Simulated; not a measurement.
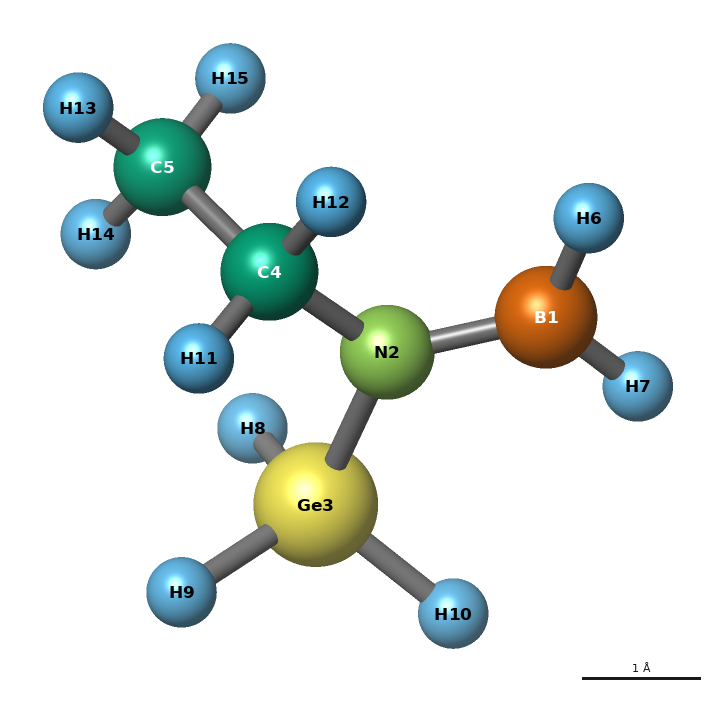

Simulated data, not a measurement (program: the program).

Orthographic view with a scale bar. Charge +1, doublet. Geometry: the geometry of the neutral molecule.

Write Cartesian coordinates in Å in the frame of the picture: x to the right, y up, z towards the viewer, origin at the mean of the atomic positions.

```xyz
15
C2H10BGeN
B    1.97   0.04   0.24
N    0.61  -0.26   0.15
Ge   0.00  -1.56  -1.04
C   -0.39   0.43   0.96
C   -1.30   1.32   0.14
H    2.33   0.89   1.01
H    2.75  -0.55  -0.45
H   -0.54  -0.91  -2.32
H   -1.14  -2.30  -0.33
H    1.18  -2.49  -1.35
H   -0.99  -0.31   1.50
H    0.14   1.03   1.71
H   -2.02   1.83   0.78
H   -1.87   0.75  -0.60
H   -0.72   2.08  -0.40
```

Run time: the PBE-D4/def2-TZVPP run behind this (15 atoms in its input) needed 14 s (wall time) on one NVIDIA H100 GPU, with 2 threads of AMD EPYC 7R13. The host and GPU were shared, so the time is rough. The program was a development build.
